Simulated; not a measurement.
Geometry relaxation, with input and output: CH7AlClN (part 2 of 2)

The same run, continued: CH7AlClN; RKS PBE0-D4/def2-TZVP. The geometry is a transition state displaced along its imaginary mode. The reaction was set up to form Al1–H6 and N2–H5 and to break Al1–N2 and H5–H6 (atoms counted from 1 in the order of the input); sticks are drawn by distance alone.

Geometry of the input (Å):
```
Al -0.4530  0.2474  0.3884
N  1.4641  0.0879  0.7814
C  -1.0068  -0.2107  -1.4123
Cl -1.2271  1.9145  1.4456
H  0.9339  -0.6339  1.2458
H  -0.3348  -1.0679  1.4255
H  2.1419  -0.1645  0.0474
H  1.9155  0.7955  1.3688
H  -2.0729  -0.4524  -1.3720
H  -0.8747  0.5871  -2.1422
H  -0.4862  -1.1032  -1.7762
```

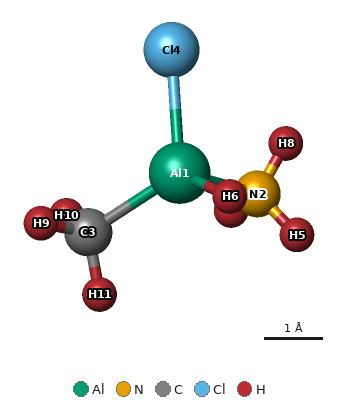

**Figure 1.** The geometry at step 17 of the log (ball-and-stick view, seen at a tilt; atoms are numbered from 1 in the order of the input).

```
mean field -21755.25253610 eV, -799.4907844618 hartree, gradient 3.2e-5 eV, S^2 0.000000; 1 other end points of the search recorded, 0 dependent functions left out
the calculation of the forces begins
reference -21755.25257019 eV, -799.4907857148 hartree; 25, 25 occupied and 153, 153 virtual orbitals, 1190 factors
Total energy: -21755.43222008 eV, -799.4973877265 hartree
Atom 0 at    -0.648960     0.054650     0.564721 Å, force     0.001588    -0.001458    -0.001436 eV/Å
Atom 1 at     1.387967     0.087633     0.742278 Å, force     0.001855     0.000468     0.000201 eV/Å
Atom 2 at    -0.946362    -0.336624    -1.330474 Å, force    -0.000547     0.000412     0.000182 eV/Å
Atom 3 at    -0.948605     2.112154     1.141416 Å, force    -0.000843     0.000564     0.000378 eV/Å
Atom 4 at     1.829726    -0.805555     0.548468 Å, force    -0.000691     0.001325     0.000615 eV/Å
Atom 5 at    -1.022992    -1.003281     1.697505 Å, force    -0.000736     0.000646    -0.000310 eV/Å
Atom 6 at     1.782695     0.782368     0.115206 Å, force    -0.000582    -0.001174     0.001883 eV/Å
Atom 7 at     1.630382     0.361940     1.689731 Å, force     0.000370    -0.000470    -0.002339 eV/Å
Atom 8 at    -2.015796    -0.332927    -1.563688 Å, force    -0.000175     0.000138    -0.000319 eV/Å
Atom 9 at    -0.480475     0.403842    -1.989026 Å, force    -0.000275    -0.000265     0.000820 eV/Å
Atom 10 at    -0.567478    -1.324302    -1.616037 Å, force     0.000036    -0.000186     0.000325 eV/Å
Dipole moment:     1.145792    -0.365696    -0.111693 e Å
```

## Trajectory as extended XYZ (Å, eV, eV/Å), 9 of the 33 frames kept, from step=1 to step=33
```
11
Properties=species:S:1:pos:R:3:forces:R:3 step=1 energy=-21754.44962
Al   -0.4530    0.2474    0.3884   -0.9139  -0.4480   0.1832
N     1.4641    0.0879    0.7814    2.4407   2.6246  -1.7720
C    -1.0068   -0.2107   -1.4123    0.0860   0.0537   0.0015
Cl   -1.2271    1.9145    1.4456    0.0584   0.1938  -0.0627
H     0.9339   -0.6339    1.2458    0.6875  -1.7371   1.3232
H    -0.3348   -1.0679    1.4255   -1.1132  -0.0510  -0.1117
H     2.1419   -0.1645    0.0474   -0.7002  -0.2471   0.5731
H     1.9155    0.7955    1.3688   -0.4823  -0.4965   0.0344
H    -2.0729   -0.4524   -1.3720   -0.0332  -0.0042  -0.0648
H    -0.8747    0.5871   -2.1422   -0.0115   0.0711  -0.1142
H    -0.4862   -1.1032   -1.7762   -0.0182   0.0407   0.0099
11
Properties=species:S:1:pos:R:3:forces:R:3 step=5 energy=-21755.34386
Al   -0.6020    0.0450    0.5168   -0.1557  -0.1193   0.0822
N     1.4435    0.0872    0.7433   -0.0999  -0.7123   0.5003
C    -1.0050   -0.2369   -1.3724    0.2215   0.3534  -0.1709
Cl   -1.0998    1.9790    1.3208    0.0667  -0.0128  -0.0253
H     1.5498   -0.7226    1.3777    0.1475   0.6047  -0.4382
H    -0.8249   -1.1629    1.5388   -0.0346   0.0030   0.0784
H     2.0178   -0.0687   -0.0751    0.0132  -0.0246  -0.1191
H     1.7865    0.9111    1.2233   -0.0687   0.0949   0.0439
H    -2.0701   -0.4336   -1.5384    0.0647   0.1048   0.0320
H    -0.7351    0.6846   -1.9231   -0.1649  -0.3914  -0.0034
H    -0.4607   -1.0824   -1.8116    0.0102   0.0996   0.0199
11
Properties=species:S:1:pos:R:3:forces:R:3 step=9 energy=-21755.41720
Al   -0.6451   -0.0232    0.5717    0.0229  -0.0142  -0.0091
N     1.4014    0.0605    0.7362   -0.1159   0.1306  -0.0549
C    -0.9518   -0.2393   -1.3506    0.0159  -0.0489  -0.0143
Cl   -1.0177    1.9591    1.3455   -0.0069   0.0038  -0.0018
H     1.7706   -0.7047    1.2800    0.0802  -0.2156   0.1519
H    -0.9711   -1.1926    1.6051   -0.0123   0.0015  -0.0041
H     1.8731    0.0666   -0.1590    0.0410   0.0175  -0.1279
H     1.6261    0.9256    1.2168    0.0040   0.0715   0.0303
H    -2.0236   -0.2950   -1.5659    0.0077  -0.0056  -0.0123
H    -0.5593    0.6018   -1.9314    0.0010   0.0075   0.0029
H    -0.5026   -1.1590   -1.7484   -0.0377   0.0518   0.0394
11
Properties=species:S:1:pos:R:3:forces:R:3 step=13 energy=-21755.41951
Al   -0.6451   -0.0220    0.5734    0.0133   0.0170  -0.0125
N     1.4005    0.0682    0.7344    0.0450  -0.0181   0.0135
C    -0.9493   -0.2502   -1.3474   -0.0037  -0.0171   0.0053
Cl   -1.0175    1.9672    1.3313   -0.0039   0.0002  -0.0018
H     1.7882   -0.7413    1.2109   -0.0187   0.0538  -0.0317
H    -0.9774   -1.1820    1.6142   -0.0033  -0.0051   0.0012
H     1.8602    0.1589   -0.1673   -0.0222   0.0057   0.0517
H     1.6155    0.8970    1.2841    0.0009  -0.0445  -0.0272
H    -2.0206   -0.2675   -1.5710    0.0010   0.0008  -0.0090
H    -0.5187    0.5646   -1.9390   -0.0037   0.0019   0.0069
H    -0.5356   -1.1930   -1.7236   -0.0046   0.0054   0.0035
11
Properties=species:S:1:pos:R:3:forces:R:3 step=17 energy=-21755.42238
Al   -0.6450   -0.0009    0.5704    0.0032   0.0075  -0.0108
N     1.3995    0.0743    0.7369    0.1087   0.0151   0.0396
C    -0.9515   -0.2727   -1.3442    0.0085  -0.0104   0.0013
Cl   -1.0089    2.0061    1.2828    0.0065  -0.0108  -0.0042
H     1.8005   -0.8061    1.0535   -0.0451   0.1159  -0.0468
H    -0.9827   -1.1402    1.6332    0.0012   0.0056   0.0057
H     1.8501    0.3348   -0.1380   -0.0564  -0.0203   0.1179
H     1.6182    0.7924    1.4273   -0.0200  -0.1099  -0.1045
H    -2.0220   -0.2780   -1.5715   -0.0023  -0.0005   0.0000
H    -0.5067    0.5207   -1.9541   -0.0018   0.0030  -0.0001
H    -0.5514   -1.2304   -1.6963   -0.0024   0.0047   0.0020
11
Properties=species:S:1:pos:R:3:forces:R:3 step=21 energy=-21755.42677
Al   -0.6476    0.0195    0.5682    0.0162  -0.0100   0.0171
N     1.3925    0.0760    0.7401    0.0882  -0.0026   0.0083
C    -0.9477   -0.2978   -1.3401   -0.0182   0.0253  -0.0016
Cl   -0.9737    2.0494    1.2287   -0.0095  -0.0010  -0.0082
H     1.8084   -0.8430    0.8768   -0.0370   0.1356  -0.0276
H    -0.9997   -1.0860    1.6626   -0.0031   0.0082  -0.0045
H     1.8199    0.5062   -0.0780   -0.0359  -0.0560   0.1229
H     1.6170    0.6552    1.5478   -0.0096  -0.0827  -0.1046
H    -2.0185   -0.3172   -1.5667    0.0044  -0.0037  -0.0021
H    -0.5126    0.4931   -1.9605   -0.0003  -0.0106  -0.0057
H    -0.5379   -1.2556   -1.6789    0.0049  -0.0023   0.0061
11
Properties=species:S:1:pos:R:3:forces:R:3 step=25 energy=-21755.43090
Al   -0.6484    0.0417    0.5656    0.0149   0.0035  -0.0068
N     1.3897    0.0841    0.7411    0.0754  -0.0066   0.0174
C    -0.9482   -0.3192   -1.3351   -0.0009  -0.0009  -0.0013
Cl   -0.9617    2.0871    1.1781   -0.0042  -0.0018  -0.0003
H     1.8177   -0.8371    0.6866   -0.0296   0.0928   0.0037
H    -1.0079   -1.0399    1.6808   -0.0035   0.0051   0.0020
H     1.8061    0.6741    0.0242   -0.0375  -0.0502   0.0707
H     1.6226    0.4908    1.6448   -0.0106  -0.0414  -0.0874
H    -2.0185   -0.3272   -1.5642   -0.0008  -0.0007  -0.0025
H    -0.4961    0.4409   -1.9810   -0.0019  -0.0025   0.0028
H    -0.5553   -1.2954   -1.6408   -0.0014   0.0029   0.0017
11
Properties=species:S:1:pos:R:3:forces:R:3 step=29 energy=-21755.43212
Al   -0.6485    0.0515    0.5647    0.0015   0.0000  -0.0017
N     1.3883    0.0862    0.7425    0.0155  -0.0007  -0.0008
C    -0.9471   -0.3326   -1.3317   -0.0012   0.0005  -0.0001
Cl   -0.9496    2.1070    1.1486   -0.0012  -0.0020   0.0004
H     1.8288   -0.8143    0.5804   -0.0078   0.0141   0.0018
H    -1.0204   -1.0115    1.6934   -0.0012   0.0021   0.0008
H     1.7873    0.7586    0.0938   -0.0054  -0.0089   0.0111
H     1.6279    0.3917    1.6814   -0.0009  -0.0041  -0.0117
H    -2.0170   -0.3334   -1.5632    0.0006  -0.0001   0.0000
H    -0.4863    0.4136   -1.9873    0.0002  -0.0003   0.0003
H    -0.5634   -1.3169   -1.6226    0.0000  -0.0006   0.0000
11
Properties=species:S:1:pos:R:3:forces:R:3 step=33 energy=-21755.43219
Al   -0.6490    0.0546    0.5647    0.0016  -0.0015  -0.0014
N     1.3880    0.0876    0.7423    0.0019   0.0005   0.0002
C    -0.9464   -0.3366   -1.3305   -0.0005   0.0004   0.0002
Cl   -0.9486    2.1122    1.1414   -0.0008   0.0006   0.0004
H     1.8297   -0.8056    0.5485   -0.0007   0.0013   0.0006
H    -1.0230   -1.0033    1.6975   -0.0007   0.0006  -0.0003
H     1.7827    0.7824    0.1152   -0.0006  -0.0012   0.0019
H     1.6304    0.3619    1.6897    0.0004  -0.0005  -0.0023
H    -2.0158   -0.3329   -1.5637   -0.0002   0.0001  -0.0003
H    -0.4805    0.4038   -1.9890   -0.0003  -0.0003   0.0008
H    -0.5675   -1.3243   -1.6160    0.0000  -0.0002   0.0003
```

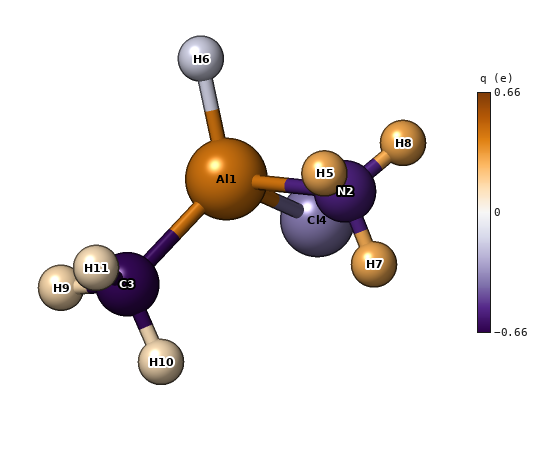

**Figure 2.** Mulliken charges, as the colour of each atom (ball-and-stick view, seen at an oblique angle; atoms are numbered from 1 in the order of the input). By element: Al +0.44, N −0.54, C −0.63, Cl −0.37 and H −0.15 to +0.29 e.

## Key numbers

- outcome: converged
- total energy: −21755.4322 eV
- mean-field energy: −21755.2526 eV
- dispersion energy: −0.1796 eV
- SCF solution under orbital rotations: stable
- largest force (length of the vector) at the end: 0.003 eV/Å
- dipole moment: 5.80 D
- hardware: 4 threads of Arm Neoverse V2, 23 GiB of memory available, shared host
- wall time: 70 s (CPU time 4.3 min)
- peak memory: 0.44 GiB
